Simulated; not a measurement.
# SnSe2/SnSe2 (1T multilayer): band gap by G0W0 on PBE, part 2 of 3

How far does one-shot GW move the PBE gap of SnSe2/SnSe2 (1T multilayer)?

PBE, then G0W0 on it, plane waves, PAW. Known limits of the many-body steps: finite bands, screening cutoff and k mesh; no spin-orbit coupling in G0W0; screening cutoff under 40 eV in some runs.

So far. Step 2 (Relaxation): The program's warnings for this run: band table not solved further.

**3. The PBE band structure**

Levels along a band path and on the mesh show where this functional puts the band edges.

This step: DFT, PBE, plane waves, PAW; PAW set soft_1.

The cell differs from the one that the last finished run ended in (c 46.000 → 41.500 Å).

Contents of input.yaml:

```yaml
crystal:
  lattice:
    - [3.8393244952, 0.0, 0.0]
    - [-1.9196622476, 3.3249525462, 0.0]
    - [0.0, 0.0, 41.5]
  atoms:
    - { symbol: Sn, position: [0.0, 0.0, 0.4280748414] }
    - { symbol: Se, position: [0.3333333333, 0.6666666667, 0.4664791567] }
    - { symbol: Se, position: [0.6666666667, 0.3333333333, 0.3896829254] }
    - { symbol: Sn, position: [0.0, 0.0, 0.5719251586] }
    - { symbol: Se, position: [0.3333333333, 0.6666666667, 0.6103170746] }
    - { symbol: Se, position: [0.6666666667, 0.3333333333, 0.5335208433] }
  periodic: [true, true, false]
kpoints:
  mp_grid: { grid: [6, 6, 1] }
  band_path:
    path:
      - [0, 0, 0]
      - [0.5, 0, 0]
      - [0.3333333333333, 0.3333333333333, 0]
      - [0, 0, 0]
    npoints: 10
hamiltonian:
  xc: pbe
  pseudopotentials: { kind: paw, paw: { folder: soft_1 } }
scf:
  occupations: { method: fermi_dirac, width: 0.02 }
  n_extra_bands: 6
output:
  eigenvalues: true
  forces: true
  stress: true
  write_density: true
  write_potential: true
  elf: true
  volumetric_format: npy
```

On the command line:

```
> dft run input.yaml --threads 3 --pin off --max-ram 92160MiB --backend cuda --events-out ev --progress --plain --runs-dir out --devices 1 --max-vram 13GiB
```

Numbers of over 12 decimals in the logs are rounded to 6 here.

Log:

```text
[...]
GPUs: using 1 of 1 available (devices: 1).
[...]
GPU FFT provider: cuFFT
GPU libraries: cuBLAS 13.8.2, cuFFT 12.4.0, cuSOLVER 12.3.4
Crystal: 6 atoms, lattice volume = 529.771 Å³
Basis set: ecut = 420 eV, 10339 PW (Γ), exchange–correlation on 54×54×576 points (8 copies of the dense FFT grid, shifted against one another)
Bands: 52, of which v1, the nominal top of the filled ones, is band 46 counted from 1 (45 counted from 0)
Symmetry: 12 space group operations
[...]
k-points: 7 of 36
[...]
GPU buffer pool allocated for 209952 grid points (all kernels)
[...]
SCF iter  10: F=-33926.883062 eV  HF=-33926.883062 eV  |F-HF|=2.56e-8  |Δ(HF+E_count)|=   5.96e-8  Δρ=1.82e-6  dr2=3.54e-8  ethr=1.09e-10  ⟨swp⟩=23.7  Hψ=3918  notcnv=0
SCF 1 converged in 10 iterations: F = -33926.883062 eV  dr2 = 3.54e-8
[...]
NSCF: frozen V_eff on 31 k-points
SCF converged after 10 iterations
Free energy (F): -33926.883062 eV
[...]
Internal energy: -33926.883062 eV  (E = F + TS)
E sigma→0 (E₀):  -33926.883062 eV
Fermi energy:    -5.602398 eV
[...]
--- Forces (eV/Å), atoms counted from 1 ---
  atom   1  Sn    -0.00000000     0.00000000    -0.06810593
  atom   2  Se    -0.00000000     0.00000000    -0.02496534
  atom   3  Se     0.00000000    -0.00000000    -0.09594043
  atom   4  Sn    -0.00000000    -0.00000000     0.06810593
  atom   5  Se     0.00000000     0.00000000     0.09594043
  atom   6  Se    -0.00000000    -0.00000000     0.02496534
  max |Σ_I F_I| component: 6.94e-18 eV/Å
--- 2D stress c σ (N/m, compression-positive) ---
        2.366895      -0.000000       0.000000
        0.000000       2.366895       0.000000
        0.000000       0.000000       0.000000
  P = ½ c Tr σ = 2.3669 N/m
--- Band table (eV; the first three rows and the last of 7) ---
  k-point 0: bands = [... 42 lower, -6.1674, -6.1674, -6.0454, -6.0454, -4.6884, -3.7971, -2.9253, -2.8128, ... 2 higher]
  k-point 1: bands = [... 42 lower, -7.0867, -6.2046, -6.1463, -5.9430, -3.9456, -3.6412, -2.2195, -1.8520, ... 2 higher]
  k-point 2: bands = [... 42 lower, -6.9739, -6.4546, -6.3970, -6.1034, -4.8551, -4.4768, -1.9291, -1.6812, ... 2 higher]
  k-point 6: bands = [... 42 lower, -7.2705, -7.2705, -6.4694, -6.4694, -4.6053, -3.8528, -1.1438, -1.1438, ... 2 higher]
```

It took 12 s on 1 × NVIDIA H100 80GB HBM3 (shared by 6 runs) with 3 threads of AMD EPYC 7R13 (Zen 3), shared host; peak memory 1.1 GiB.

The column dr2 measures how far the density is from self-consistency, as an energy; F and HF (Harris–Foulkes) agree once it is small.

Numbers from this step:

| Quantity | Value |
| --- | --- |
| filled bands | 46 |
| gap | 0.6642 eV |
| valence top at | k = (0.150, 0.000, 0.000) |
| conduction bottom at | M |
| least direct gap | 0.9350 eV |
| cell height | 41.5 Å |
| thickness between outer atoms | 9.156 Å |
| ionisation potential (top face) | 5.940 eV |
| electron affinity (top face) | 5.276 eV |

Over mesh and path the gap is 0.664 eV, from k = (0.150, 0.000, 0.000) to k = (0.500, 0.000, 0.000). The least direct gap found is 0.935 eV, at k = (0.500, 0.000, 0.000).

Electronic bands along the path, in eV, zero at the top of the highest nominally filled band:

```csv
point,band 43,band 44,band 45,band 46,band 47,band 48,band 49,band 50
Γ,-0.23,-0.23,-0.11,-0.11,1.25,2.14,3.01,3.13
M,-1.10,-0.70,-0.59,-0.27,0.66,1.01,3.87,4.15
K,-1.33,-1.33,-0.53,-0.53,1.33,2.09,4.80,4.80
Γ,-0.23,-0.23,-0.11,-0.11,1.25,2.14,3.01,3.13
```

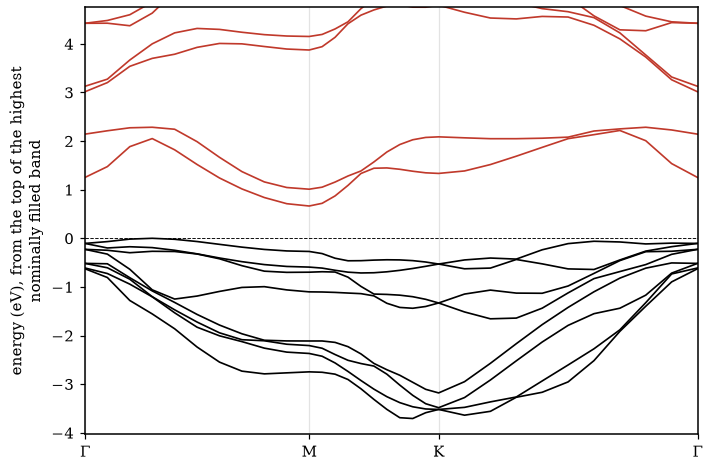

Electronic bands along the path; lines of filled and empty bands in two colours.

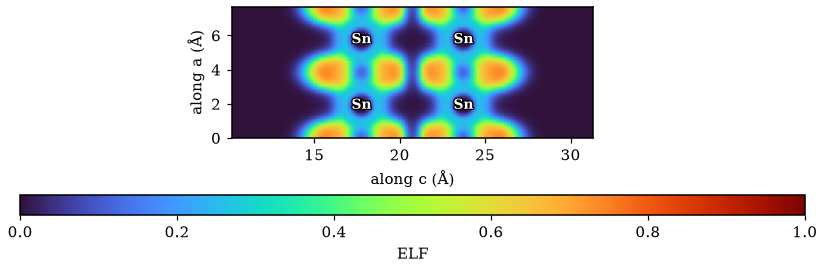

ELF in the ca plane at fractional y = 0.000, with atoms of Sn within 0.2 Å of it. It is the smooth field of the valence electrons, not physical close to the nuclei. The map starts off the cell's origin, so that atoms lie inside it. The far vacuum is left out of the map.

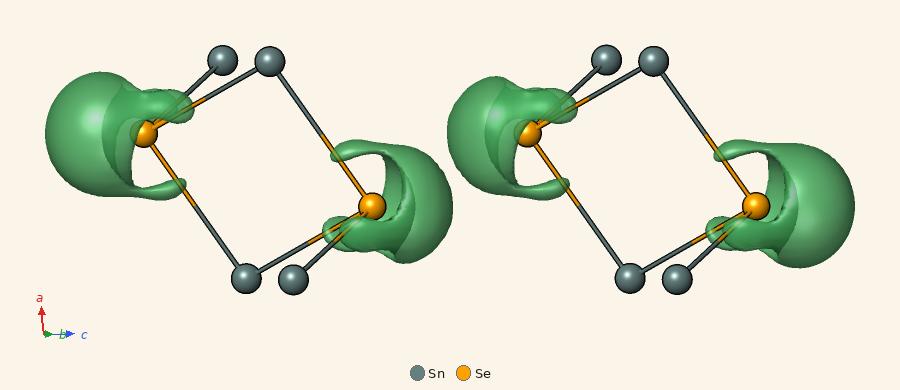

Surface of ELF = 0.79.

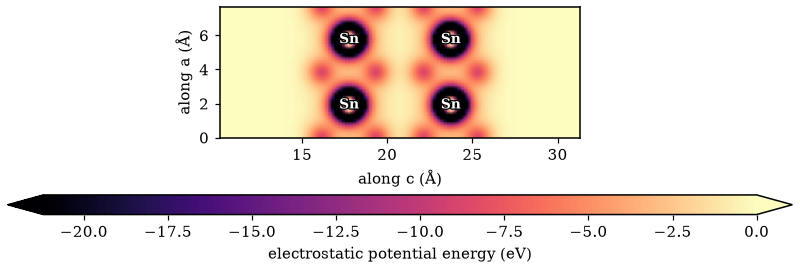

Electrostatic potential energy in the ca plane at fractional y = 0.000, with atoms of Sn within 0.2 Å of it. With pseudopotentials it is smooth inside the atoms' cores, unlike the true potential. The map starts off the cell's origin, so that atoms lie inside it. The far vacuum is left out of the map.

**4. G0W0 on the 6×6×1 mesh**

G0W0 replaces the xc potential by a self-energy built once from the orbitals of the start. Levels are corrected in the window of bands that the input names, at points of the mesh.

This step: G0W0 on PBE, plane waves, PAW; PAW set soft_1.

input.yaml, the sections that differ from step 3:

```yaml
kpoints:
  mp_grid: { grid: [6, 6, 1] }
scf:
  occupations: { method: fixed }
  convergence: { dr2_threshold: 1.0e-10 }
gw:
  n_empty_bands: 704
  ecut_chi: 70.0
  qp_bands: [v2, c2]
  qp_kpoints: band_edges
  screening: { model: contour_deformation }
# crystal, hamiltonian: as in step 3
# output: removed
```

Log:

```text
GPUs: using 1 of 1 available (devices: 1).
[...]
GPU FFT provider: cuFFT
GPU libraries: cuBLAS 13.8.2, cuFFT 12.4.0, cuSOLVER 12.3.4
Crystal: 6 atoms, lattice volume = 529.771 Å³
Basis set: ecut = 420 eV, 10339 PW (Γ)
Bands: 56, of which v1, the nominal top of the filled ones, is band 46 counted from 1 (45 counted from 0)
Symmetry: 12 space group operations
[...]
k-points: 7 of 36
[...]
GPU buffer pool allocated for 209952 grid points (all kernels)
[...]
SCF iter  13: F=-33926.883043 eV  HF=-33926.883043 eV  |F-HF|=5.09e-11  |Δ(HF+E_count)|=  7.28e-12  Δρ=5.02e-8  dr2=6.11e-11  ethr=1.00e-12  ⟨swp⟩=22.1  Hψ=2462  notcnv=0
SCF 1 converged in 13 iterations: F = -33926.883043 eV  dr2 = 6.11e-11
[...]
the band table was solved once the SCF had ended and its energy, with any forces and stress, was formed, with the checks that follow a solve (2002 applications of the Hamiltonian). They found nothing against the state; the energy, forces and stress were not computed again (output.eigenvalues in the input reference)
[...]
G₀W₀ screening: q 1/7
[... further progress lines ...]
SCF converged after 13 iterations
Free energy (F): -33926.883043 eV
[...]
Internal energy: -33926.883043 eV  (E = F + TS)
E sigma→0 (E₀):  -33926.883043 eV
Fermi energy:    -5.942849 eV
[...]
--- Band table (eV; the first three rows and the last of 7) ---
  k-point 0: bands = [... 42 lower, -6.1672, -6.1672, -6.0452, -6.0452, -4.6881, -3.7969, -2.9251, -2.8126, ... 6 higher]
  k-point 1: bands = [... 42 lower, -7.0865, -6.2044, -6.1462, -5.9428, -3.9454, -3.6410, -2.2192, -1.8517, ... 6 higher]
  k-point 2: bands = [... 42 lower, -6.9738, -6.4544, -6.3968, -6.1032, -4.8549, -4.4766, -1.9288, -1.6809, ... 6 higher]
  k-point 6: bands = [... 42 lower, -7.2703, -7.2703, -6.4693, -6.4693, -4.6051, -3.8526, -1.1435, -1.1435, ... 6 higher]
  ° read free of the cell's end (the report's vacuum.weakly_bound_levels)
--- G₀W₀: contour deformation, 7 samples at zero and on the imaginary axis and 2 off it, 36 q-points, 704 empty bands' worth ---
  eigenvalues of the whole cell's RPA ε∞ on this k-mesh (on a slab, of 1 + 4πα/V) = 1.2547, 4.6663, 4.6663; static W/v taken at q = 0 is 0.383003
  gw.qp_kpoints: band_edges: 7 of 7 stored k-points solved, in 1 pass; an edge of the gap read off the rows below is read off those points alone
    ik  band        ε_KS         Σx   Σc(E_QP)       V_xc       Z   E_QP_lin       E_QP  E_QP is
     0    45     -6.0452   -17.4884     1.6329   -15.5373  0.7121    -6.3676    -6.3633  root
     0    46     -6.0452   -17.4884     1.6329   -15.5373  0.7121    -6.3676    -6.3633  root
     0    47     -4.6881   -11.7018    -2.7140   -14.8142  0.7514    -4.2851    -4.2898  root
     0    48     -3.7969   -11.7795    -3.0343   -15.2730  0.7367    -3.3289    -3.3376  root
     1    45     -6.1462   -17.3951     1.7404   -15.3204  0.7077    -6.4853    -6.4804  root
     1    46     -5.9428   -17.5066     1.6312   -15.5547  0.7139    -6.2676    -6.2636  root
     1    47     -3.9454   -11.7360    -3.0585   -15.2369  0.7261    -3.4961    -3.5030  root
     1    48     -3.6410   -12.0205    -3.1983   -15.6942  0.7191    -3.1574    -3.1657  root
     2    45     -6.3968   -17.2604     1.8624   -15.0437  0.7003    -6.7580    -6.7510  root
     2    46     -6.1032   -17.4293     1.7086   -15.3834  0.7101    -6.4455    -6.4405  root
     2    47     -4.8549   -11.2212    -2.7550   -14.3335  0.7374    -4.4935    -4.4977  root
     2    48     -4.4766   -10.8120    -3.0556   -14.2512  0.7345    -4.0873    -4.0931  root
     3    45     -6.5321   -17.2215     1.9267   -14.9332  0.6943    -6.8999    -6.8936  root
     3    46     -6.2106   -17.3979     1.7539   -15.2990  0.7074    -6.5612    -6.5555  root
     3    47     -5.2756   -10.9508    -2.6730   -13.9534  0.7398    -4.9431    -4.9460  root
     3    48     -4.9297   -11.3045    -2.6740   -14.3058  0.7379    -4.5992    -4.6025  root
     4    45     -6.5692   -16.9317     2.0065   -14.5325  0.6991    -6.9708    -6.9620  root
     4    46     -6.0492   -17.2985     1.7422   -15.2094  0.7122    -6.4011    -6.3960  root
     4    47     -3.8899   -11.7212    -3.1882   -15.3622  0.7163    -3.4271    -3.4372  root
     4    48     -3.8587   -12.0665    -3.1075   -15.6317  0.7150    -3.3941    -3.4011  root
     5    45     -6.5442   -16.7834     1.8252   -14.6028  0.6993    -6.9064    -6.8997  root
     5    46     -6.3785   -17.1719     1.9364   -14.8545  0.7034    -6.7671    -6.7594  root
     5    47     -4.4363   -11.5648    -2.8695   -14.8301  0.7283    -4.0342    -4.0405  root
     5    48     -4.2271   -11.5857    -3.0254   -15.0328  0.7217    -3.7994    -3.8054  root
     6    45     -6.4693   -17.0475     1.9200   -14.7540  0.7002    -6.8502    -6.8427  root
     6    46     -6.4693   -17.0475     1.9200   -14.7540  0.7002    -6.8502    -6.8427  root
     6    47     -4.6051   -10.8723    -2.9119   -14.1638  0.7332    -4.2206    -4.2256  root
     6    48     -3.8526   -11.4821    -3.3289   -15.2713  0.7087    -3.3804    -3.3923  root
```

Run time: 59 s. Hardware: 1 × NVIDIA H100 80GB HBM3 (shared by 6 runs) with 3 threads; peak memory 2.8 GiB.

This step gave:

```
bands summed                                    : 750
plane waves in the screening matrix             : 747
q-points in the mesh                            : 36
G0W0 gap over the corrected points              : 1.318 eV
k of the valence top                            : 0, 0.1667, 0
k of the conduction bottom                      : 0, -0.5, 0
starting gap on the mesh                        : 0.6673 eV
Z at the valence top                            : 0.7139
Z at the conduction bottom                      : 0.7398
least direct G0W0 gap over the corrected points : 1.609 eV
```

Over all 7 irreducible mesh points the G0W0 gap is 1.318 eV, from k = (0.000, 0.167, 0.000) to k = (0.000, -0.500, 0.000). The PBE gap of this run on the mesh is 0.667 eV. The two states that bound the G0W0 gap lie that far apart at the start, so the correction of the gap is 1.318 − 0.667 = +0.651 eV.

Labels follow the order of the start: v1 is the top filled band, c1 the lowest empty one; levels that stay degenerate share a row, the window can cut a multiplet, doubted levels are not marked in this list, bands outside the window were not corrected, and the list may be a part of the corrected levels. Levels before and after the correction, in eV, zero at the valence-band top of each column:

```csv
,conduction bottom,valence top
Kohn-Sham,0.67,0.00
G0W0,1.32,0.00
```

```csv
,level,occupation,energy (eV)
Kohn-Sham,(0 0.167 0) v2,2,-0.203
Kohn-Sham,(0 0.167 0) v1,2,0.000
Kohn-Sham,(0 0.167 0) c1,0,1.997
Kohn-Sham,(0 0.167 0) c2,0,2.302
Kohn-Sham,(0 -0.5 0) v2,2,-0.589
Kohn-Sham,(0 -0.5 0) v1,2,-0.268
Kohn-Sham,(0 -0.5 0) c1,0,0.667
Kohn-Sham,(0 -0.5 0) c2,0,1.013
G0W0,(0 0.167 0) v2,2,-0.217
G0W0,(0 0.167 0) v1,2,0.000
G0W0,(0 0.167 0) c1,0,2.761
G0W0,(0 0.167 0) c2,0,3.098
G0W0,(0 -0.5 0) v2,2,-0.630
G0W0,(0 -0.5 0) v1,2,-0.292
G0W0,(0 -0.5 0) c1,0,1.318
G0W0,(0 -0.5 0) c2,0,1.661
```

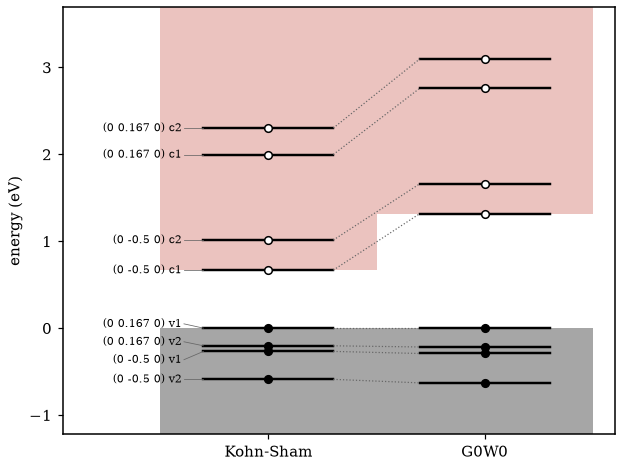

Levels before and after the correction. Shaded: valence and conduction bands. Filled marks are occupied levels, open marks empty ones.

The parts of the quasiparticle energy for the two states that bound the G0W0 gap, in eV on the run's own scale (QP = start + Σx + Σc − Vxc, with Σc at the quasiparticle energy):

```csv
edge,k,band,start,Σx,Σc,Vxc,Z,QP
valence top,"(0.000, 0.167, 0.000)",46,−5.943,−17.507,1.631,−15.555,0.714,−6.264
conduction bottom,"(0.000, -0.500, 0.000)",47,−5.276,−10.951,−2.673,−13.953,0.740,−4.946
```

(Continued in part 3 of 3.)

[Paths, hosts, dates, memory and timing lines, banners, echoed tables and standing remarks are left out of the program output.]

[Logs are printed without paths, hosts, clocks, repeated set-up lines and the standing remarks that a program may print on its own settings, such as how far it seeks lower states.]

[Runs of the session that timed out or met a known fault of the program may be left out.]

[Cells called generated may have been cut or substituted from an entry of the Crystallography Open Database or the Materials Project.]

[Hosts, paths, dates, database ids (printed as entryN), source tags and the programs' standing remarks are cut or masked in the printed files.]
